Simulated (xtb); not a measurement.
**CH8B5Cl (nido-2-CB5H9 (Cl for H, site a on B)): GFN-FF**

Aim: the energy change on altering one bond length of CH8B5Cl (nido-2-CB5H9 (Cl for H, site a on B)) at GFN-FF, from 2 runs. 

The results are computed with xtb 6.7.1.

7 further runs of the same task are left out: 7 set aside as unsound or not needed.

### Step 1. The system as given

CH8B5Cl has 15 atoms, charge 0, and is taken as a singlet. Geometry: relaxed at GFN2-xTB.

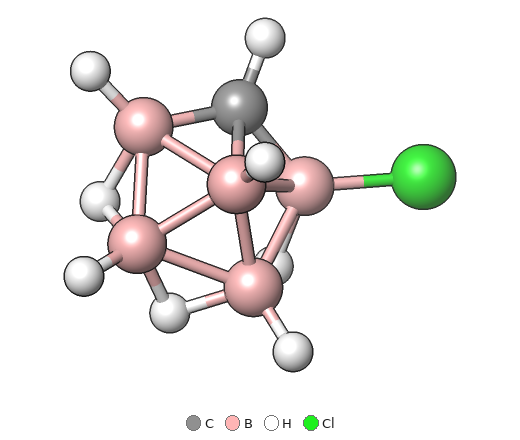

The structure, seen from a chosen angle (carbon grey, boron pink, hydrogen white, chlorine green).

### Step 2. Energy and gradient at GFN-FF

xcontrol

```
$chrg 0
$spin 0
$end
```

coord

```
$coord angs
    -0.8684100    -1.1975300     0.0701400  C
    -1.1832600     0.0390100     0.8665500  B
     0.9877200     0.4637100    -0.9189200  B
     0.0460500     1.2996700     0.4594100  B
     0.6207700    -0.3498900     0.5791700  B
     0.1811000    -1.1227000    -1.0182000  B
    -1.1990700    -2.1650000     0.4239000  H
    -2.2261800     0.1144700     2.3095300  Cl
     2.0480300     0.7304900    -1.3411900  H
     0.3524900     2.2018700     1.1414400  H
     1.3381800    -0.8205500     1.3731200  H
     0.6126900    -2.0389700    -1.6037900  H
    -1.2363400     1.2400300     0.2394900  H
     0.3399600     1.6198400    -0.7749500  H
     0.1862400    -0.0144500    -1.8057000  H
$end
```

Run with:

```sh
$ xtb coord --grad --gfnff --input xcontrol --parallel 1 | tee coord.out
```

What it wrote:

```text
* xtb version 6.7.1
   ID    Z sym.   atoms
    1    6 C      1
    2    5 B      2-6
    3    1 H      7, 9-15
    4   17 Cl     8

           -------------------------------------------------
          |                Calculation Setup                |
           -------------------------------------------------

          program call               : xtb coord --grad --gfnff --input xcontrol --parallel 1
          coordinate file            : coord
          omp threads                :                     1

molecular fragmentation (1/2 indicates fragments):
111111111121111
# atoms in fragment 1/2:    14     1
 fragment masses (1/2) :      108.57        1.01
CMA distance (Bohr)    :   4.379
constraining FC (au)   :  0.0500

          ==================== Thresholds ====================
          CN  :   150.00000
          rep :   500.00000
          disp:  2500.00000
          HB1 :   250.00000
          HB2 :   450.00000

          Pauling EN used:
          Z : 1  EN :  2.20
          Z : 5  EN :  2.04
          Z : 6  EN :  2.55
          Z :17  EN :  3.16
          electric field strengths (au): 0.000

           -------------------------------------------------
          |           Force Field Initialization            |
           -------------------------------------------------

          distances ...
          ----------------------------------------
          generating topology and atomic info file ...
          pair mat ...
          computing topology distances matrix with Floyd-Warshall algo ...
          making topology EEQ charges ...
          #fragments for EEQ constrain: 1
          ----------------------------------------
          generating topology and atomic info file ...
          pair mat ...
          computing topology distances matrix with Floyd-Warshall algo ...
          making topology EEQ charges ...
          #fragments for EEQ constrain: 1
          rings ...
          # BATM   133
          # H in HB   4

  atom   neighbors  erfCN metchar sp-hybrid imet pi  qest     coordinates
    1  C       4    3.43   0.00         3    0    0   0.019   -1.641057   -2.263004    0.132545
    2  B       5    3.76   0.09         3    0    0  -0.065   -2.236037    0.073718    1.637542
    3  B       6    4.09   0.06         3    0    0  -0.088    1.866520    0.876285   -1.736507
    4  B       6    4.09   0.06         3    0    0  -0.083    0.087022    2.456020    0.868159
    5  B       6    4.12   0.04         3    0    0  -0.050    1.173085   -0.661196    1.094473
    6  B       5    3.78   0.09         3    0    0  -0.112    0.342229   -2.121596   -1.924119
    7  H       1    0.97   0.00         0    0    0   0.039   -2.265914   -4.091257    0.801055
    8  Cl      1    0.98   0.00         0    0    0  -0.132   -4.206871    0.216317    4.364379
    9  H       1    0.96   0.01         0    0    0   0.051    3.870216    1.380426   -2.534482
   10  H       1    0.96   0.01         0    0    0   0.053    0.666110    4.160931    2.157009
   11  H       1    0.96   0.01         0    0    0   0.062    2.528794   -1.550615    2.594821
   12  H       1    0.96   0.01         0    0    0   0.063    1.157816   -3.853095   -3.030724
   13  H       2    1.58   0.08         1    0    0   0.085   -2.336344    2.343317    0.452571
   14  H       2    1.61   0.08         1    0    0   0.077    0.642431    3.061054   -1.464443
   15  H       2    1.59   0.08         1    0    0   0.082    0.351943   -0.027307   -3.412278

          #atoms :   15
          #bonds :   22
          #angl  :   74
          #tors  :   221
          #nmol  :   1
          #optfrag :   1
           -------------------------------------------------
          |                   G F N - F F                   |
          |          A general generic force-field          |
          |                  Version 1.0.3                  |
           -------------------------------------------------
          Number of HB bonds (bound hydrogen)     0
          Number of HB bonds (unbound hydrogen)   0
          Number of XB bonds                      0

 E+G (total)                   0 d,  0 h,  0 min,  0.000 sec
 distance/D3 list               ...        0 min,  0.000 sec (  0.668%)
 non bonded repulsion           ...        0 min,  0.000 sec ( 10.845%)
 dCN                            ...        0 min,  0.000 sec (  3.208%)
 EEQ energy and q               ...        0 min,  0.000 sec (  8.812%)
 D3                             ...        0 min,  0.000 sec ( 13.268%)
 EEQ gradient                   ...        0 min,  0.000 sec (  3.279%)
 bonds                          ...        0 min,  0.000 sec (  8.705%)
 bend and torsion               ...        0 min,  0.000 sec ( 35.262%)
 bonded ATM                     ...        0 min,  0.000 sec (  8.618%)
 HB/XB (incl list setup)        ...        0 min,  0.000 sec (  4.037%)

         :::::::::::::::::::::::::::::::::::::::::::::::::::::
         ::                     SUMMARY                     ::
         :::::::::::::::::::::::::::::::::::::::::::::::::::::
         :: total energy              -1.365365946551 Eh    ::
         :: gradient norm              0.069843630095 Eh/a0 ::
         ::.................................................::
         :: bond energy               -1.499554061503 Eh    ::
         :: angle energy               0.099837607987 Eh    ::
         :: torsion energy             0.015771688530 Eh    ::
         :: repulsion energy           0.040431124210 Eh    ::
         :: electrostat energy        -0.013259214600 Eh    ::
         :: dispersion energy         -0.008999898302 Eh    ::
         :: HB energy                  0.000000000000 Eh    ::
         :: XB energy                  0.000000000000 Eh    ::
         :: bonded atm energy          0.000406807126 Eh    ::
         :: external energy            0.000000000000 Eh    ::
         :: add. restraining           0.000000000000 Eh    ::
         :: total charge              -0.000000000000 e     ::
         :::::::::::::::::::::::::::::::::::::::::::::::::::::

           -------------------------------------------------
          |                Property Printout                |
           -------------------------------------------------

molecular dipole:
                 x           y           z       tot (Debye)
 q only:        0.672       0.048      -0.788       2.635

           -------------------------------------------------
          | TOTAL ENERGY               -1.365365946551 Eh   |
          | GRADIENT NORM               0.069843630095 Eh/α |
           -------------------------------------------------
########################################################################
[WARNING] Runtime exception occurred
-1- gfnff_setup: Could not read topology file.
########################################################################

------------------------------------------------------------------------
------------------------------------------------------------------------
 total:
 * wall-time:     0 d,  0 h,  0 min,  0.003 sec
 *  cpu-time:     0 d,  0 h,  0 min,  0.003 sec
 * ratio c/w:     0.999 speedup
 SCF:
 * wall-time:     0 d,  0 h,  0 min,  0.000 sec
 *  cpu-time:     0 d,  0 h,  0 min,  0.000 sec
 * ratio c/w:     0.997 speedup
```

Standard error:

```text
normal termination of xtb
```

Run time: 0.026 s. Hardware: 1 thread of Intel Xeon Platinum 8375C at 2.90GHz (Ice Lake), shared host.

### Step 3. The distorted shape at the same level

struc.tmol

```
$coord
     -1.885727464146     -1.743567147243      0.464517358147  c
     -2.480707734484      0.593154794902      1.969514141060  b
      1.621849887556      1.395721480031     -1.404535162676  b
     -0.157648512221      2.975456931173      1.200131046680  b
      0.928414886124     -0.141759694965      1.426444647365  b
      0.097559000910     -1.602158941337     -1.592147172329  b
     -2.510584304515     -3.571820481034      1.133026871994  h
     -4.451540904379      0.735753528266      4.696351144372  cl
      3.625545394758      1.899862615558     -2.202509813322  h
      0.421439161410      4.680367840810      2.488980955458  h
      2.284123305192     -1.031178192781      2.926792704011  h
      1.157816299297     -3.853094876328     -3.030723861414  h
     -2.581014397180      2.862753665100      0.784542477352  h
      0.397760893068      3.580490544494     -1.132471292513  h
      0.107272193191      0.492130036280     -3.080306495471  h
$end
```

Run with:

```sh
$ xtb --grad --gff -c 0 -P 1 -- struc.tmol > xtb.out
```

What it wrote:

```text
* xtb version 6.7.1
   ID    Z sym.   atoms
    1    6 c      1
    2    5 b      2-6
    3    1 h      7, 9-15
    4   17 cl     8

           -------------------------------------------------
          |                Calculation Setup                |
           -------------------------------------------------

          program call               : xtb --grad --gff -c 0 -P 1 -- struc.tmol
          coordinate file            : struc.tmol
          omp threads                :                     1

molecular fragmentation (1/2 indicates fragments):
111111111121112
# atoms in fragment 1/2:    13     2
 fragment masses (1/2) :      107.57        2.02
CMA distance (Bohr)    :   3.466
constraining FC (au)   :  0.0500

          ==================== Thresholds ====================
          CN  :   150.00000
          rep :   500.00000
          disp:  2500.00000
          HB1 :   250.00000
          HB2 :   450.00000

          Pauling EN used:
          Z : 1  EN :  2.20
          Z : 5  EN :  2.04
          Z : 6  EN :  2.55
          Z :17  EN :  3.16
          electric field strengths (au): 0.000

           -------------------------------------------------
          |           Force Field Initialization            |
           -------------------------------------------------

          distances ...
          ----------------------------------------
          generating topology and atomic info file ...
          pair mat ...
          computing topology distances matrix with Floyd-Warshall algo ...
          making topology EEQ charges ...
          #fragments for EEQ constrain: 1
          ----------------------------------------
          generating topology and atomic info file ...
          pair mat ...
          computing topology distances matrix with Floyd-Warshall algo ...
          making topology EEQ charges ...
          #fragments for EEQ constrain: 1
          rings ...
          # BATM   133
          # H in HB   4

  atom   neighbors  erfCN metchar sp-hybrid imet pi  qest     coordinates
    1  c       4    3.43   0.00         3    0    0   0.019   -1.885727   -1.743567    0.464517
    2  b       5    3.76   0.09         3    0    0  -0.065   -2.480708    0.593155    1.969514
    3  b       6    4.09   0.06         3    0    0  -0.088    1.621850    1.395721   -1.404535
    4  b       6    4.09   0.06         3    0    0  -0.083   -0.157649    2.975457    1.200131
    5  b       6    4.12   0.04         3    0    0  -0.050    0.928415   -0.141760    1.426445
    6  b       5    3.41   0.16         3    0    0  -0.112    0.097559   -1.602159   -1.592147
    7  h       1    0.97   0.00         0    0    0   0.039   -2.510584   -3.571820    1.133027
    8  cl      1    0.98   0.00         0    0    0  -0.132   -4.451541    0.735754    4.696351
    9  h       1    0.96   0.01         0    0    0   0.051    3.625545    1.899863   -2.202510
   10  h       1    0.96   0.01         0    0    0   0.053    0.421439    4.680368    2.488981
   11  h       1    0.96   0.01         0    0    0   0.062    2.284123   -1.031178    2.926793
   12  h       1    0.31   0.13         0    0    0   0.063    1.157816   -3.853095   -3.030724
   13  h       2    1.58   0.08         1    0    0   0.085   -2.581014    2.862754    0.784542
   14  h       2    1.61   0.08         1    0    0   0.077    0.397761    3.580491   -1.132471
   15  h       2    1.59   0.08         1    0    0   0.082    0.107272    0.492130   -3.080306

          #atoms :   15
          #bonds :   22
          #angl  :   74
          #tors  :   221
          #nmol  :   1
          #optfrag :   1
           -------------------------------------------------
          |                   G F N - F F                   |
          |          A general generic force-field          |
          |                  Version 1.0.3                  |
           -------------------------------------------------
          Number of HB bonds (bound hydrogen)     0
          Number of HB bonds (unbound hydrogen)   0
          Number of XB bonds                      0

 E+G (total)                   0 d,  0 h,  0 min,  0.000 sec
 distance/D3 list               ...        0 min,  0.000 sec (  0.766%)
 non bonded repulsion           ...        0 min,  0.000 sec ( 11.922%)
 dCN                            ...        0 min,  0.000 sec (  3.469%)
 EEQ energy and q               ...        0 min,  0.000 sec (  8.930%)
 D3                             ...        0 min,  0.000 sec (  9.488%)
 EEQ gradient                   ...        0 min,  0.000 sec (  1.549%)
 bonds                          ...        0 min,  0.000 sec (  8.871%)
 bend and torsion               ...        0 min,  0.000 sec ( 37.964%)
 bonded ATM                     ...        0 min,  0.000 sec (  9.218%)
 HB/XB (incl list setup)        ...        0 min,  0.000 sec (  4.307%)

         :::::::::::::::::::::::::::::::::::::::::::::::::::::
         ::                     SUMMARY                     ::
         :::::::::::::::::::::::::::::::::::::::::::::::::::::
         :: total energy              -1.333113384094 Eh    ::
         :: gradient norm              0.136397248224 Eh/a0 ::
         ::.................................................::
         :: bond energy               -1.462803308227 Eh    ::
         :: angle energy               0.098923592476 Eh    ::
         :: torsion energy             0.015440995780 Eh    ::
         :: repulsion energy           0.036723349994 Eh    ::
         :: electrostat energy        -0.012579998375 Eh    ::
         :: dispersion energy         -0.009213549117 Eh    ::
         :: HB energy                  0.000000000000 Eh    ::
         :: XB energy                  0.000000000000 Eh    ::
         :: bonded atm energy          0.000395533376 Eh    ::
         :: external energy            0.000000000000 Eh    ::
         :: add. restraining           0.000000000000 Eh    ::
         :: total charge               0.000000000000 e     ::
         :::::::::::::::::::::::::::::::::::::::::::::::::::::

           -------------------------------------------------
          |                Property Printout                |
           -------------------------------------------------

molecular dipole:
                 x           y           z       tot (Debye)
 q only:        0.666       0.048      -0.785       2.618

           -------------------------------------------------
          | TOTAL ENERGY               -1.333113384094 Eh   |
          | GRADIENT NORM               0.136397248224 Eh/α |
           -------------------------------------------------
########################################################################
[WARNING] Runtime exception occurred
-1- gfnff_setup: Could not read topology file.
########################################################################

------------------------------------------------------------------------
------------------------------------------------------------------------
 total:
 * wall-time:     0 d,  0 h,  0 min,  0.003 sec
 *  cpu-time:     0 d,  0 h,  0 min,  0.003 sec
 * ratio c/w:     0.999 speedup
 SCF:
 * wall-time:     0 d,  0 h,  0 min,  0.000 sec
 *  cpu-time:     0 d,  0 h,  0 min,  0.000 sec
 * ratio c/w:     1.000 speedup
```

Standard error:

```text
normal termination of xtb
```

Wall time 0.022 s (1 thread of Intel Xeon Platinum 8375C at 2.90GHz (Ice Lake), shared host).

### Step 4. Outcome

At GFN-FF:

| quantity | value |
| --- | --- |
| first shape: steric energy (arbitrary zero) | -1.36537 Eh |
| first shape: dipole moment (from atomic charges) | 2.63 D |
| first shape: dispersion energy | -23.63 kJ/mol |
| first shape: largest force on an atom | 2.083 eV/Å |
| distorted shape: steric energy (arbitrary zero) | -1.33311 Eh |
| distorted shape: dipole moment (from atomic charges) | 2.62 D |
| distorted shape: dispersion energy | -24.19 kJ/mol |
| distorted shape: largest force on an atom | 4.488 eV/Å |
| energy change with the B6–H12 bond stretched from 1.170 to 1.521 Å | 0.878 eV |

In words: With the B6–H12 bond stretched from 1.170 to 1.521 Å the energy rises by 0.88 eV (84.7 kJ/mol). The first shape isn't relaxed at this level, so the change isn't measured from a minimum. The largest force (first shape) is 2.08 eV/Å: the shape isn't a stationary point for this species at this level.
